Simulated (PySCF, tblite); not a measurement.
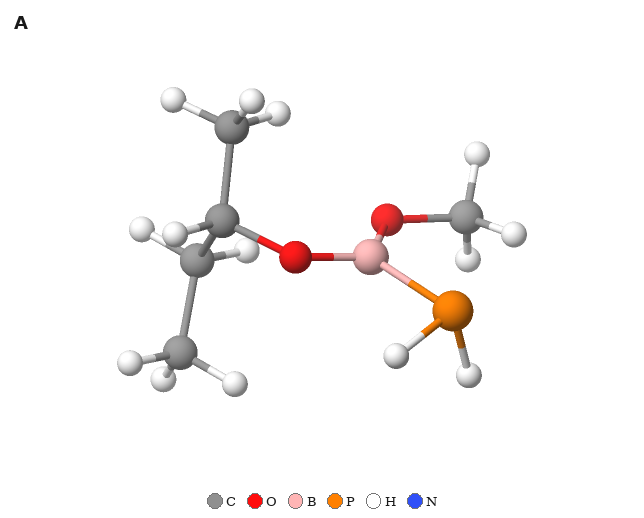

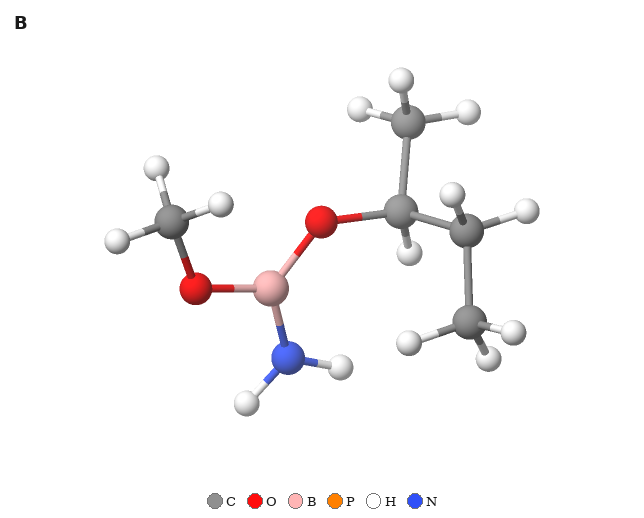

Two related species, optimised with GFN2-xTB; properties computed with PySCF 2.14.0. Both: charge 0, singlet.

What are A and B?

Answer. A is C5H14BO2P (CC[C@H](C)OB(P)OC), B is C5H14BNO2 (CC[C@H](C)OB(N)OC).

Compare them. With PBE0/pcSseg-1: dipole moment (D), HOMO–LUMO gap (eV), HOMO energy (Kohn–Sham orbital) (eV), shielding of B (ppm), Hirshfeld charge of B (e), IAO charge of B (e). With GFN2-xTB: mean B–O length (Å).

| quantity | A | B |
| --- | --- | --- |
| dipole moment (D) | 2.29 | 1.69 |
| HOMO–LUMO gap (eV) | 7.74 | 8.37 |
| HOMO energy (Kohn–Sham orbital) (eV) | −6.95 | −7.12 |
| shielding of B (ppm) | 69.3 | 81.2 |
| Hirshfeld charge of B (e) | 0.20 | 0.24 |
| IAO charge of B (e) | 0.31 | 0.50 |
| mean B–O length (Å) | 1.345 | 1.369 |

Each is one conformer, and GFN2-xTB frequency runs at these geometries show minima.

The geometry is semi-empirical. Around B, P such bond lengths and angles can be off by a tenth of an ångström or more and by several degrees, and values that hang on the shape move with them.

Wall times with 23 atoms in the input: PBE0/pcSseg-1 NMR shielding in PySCF (2 runs), 99 s to 1.8 min each. They ran on one thread of Arm Neoverse N1. Each time covers all that its run computed. The hosts were shared, so the times are rough.
